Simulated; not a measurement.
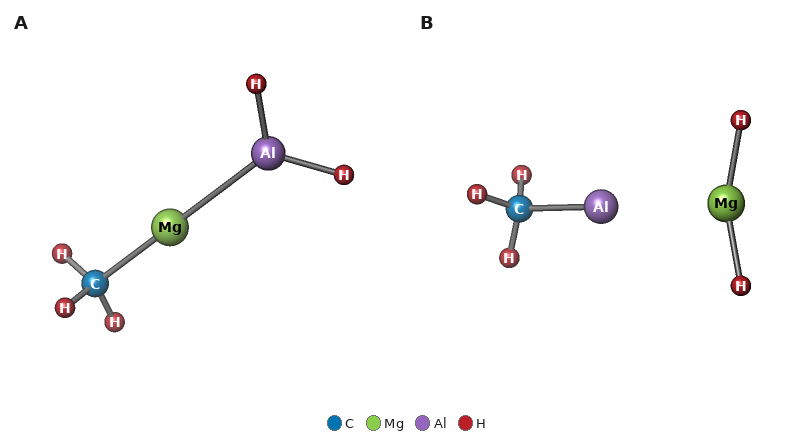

2 stationary structures of one formula. Geometries: PBE0-D4/def2-TZVP. Electronic energies: RHF-CCSD(T) (frozen core)/def2-TZVPP, without zero-point energy. No frequency run is at hand to confirm each as a minimum. Each is one conformer, not always the lowest.

Question: Rank them by energy, lowest first.

Answer: A is lowest; B lies 19.5 kcal/mol above it.

Give E(B) − E(A) in kcal/mol at these levels too: PBE0-D4/def2-TZVPP; B3LYP-D4/def2-TZVPP; RHF-CCSD(T) (frozen core)/def2-TZVPP; r2SCAN-D4/def2-TZVPP; PBE0-D4/def2-TZVP; PBE-D4/def2-TZVPP; ωB97M-V/def2-TZVPP.

```
                               level  E(B) − E(A) (kcal/mol)
                  PBE0-D4/def2-TZVPP                   +19.0
                 B3LYP-D4/def2-TZVPP                   +16.6
RHF-CCSD(T) (frozen core)/def2-TZVPP                   +19.5
                r2SCAN-D4/def2-TZVPP                   +19.7
                   PBE0-D4/def2-TZVP                   +19.1
                   PBE-D4/def2-TZVPP                   +17.7
                  ωB97M-V/def2-TZVPP                   +15.3
```

Run times: 14 timed runs behind this (inputs of 8 atoms) took 1.7 to 39 s of wall time each (median 3.8 s), on 2 threads of Arm Neoverse V1. For example: PBE-D4/def2-TZVPP (2 runs), 1.7 to 1.8 s each; CCSD(T)/def2-TZVPP (2 runs), 39 s each. This isn't a like-for-like benchmark. The hosts were shared, so the times are rough. The program was a development build.
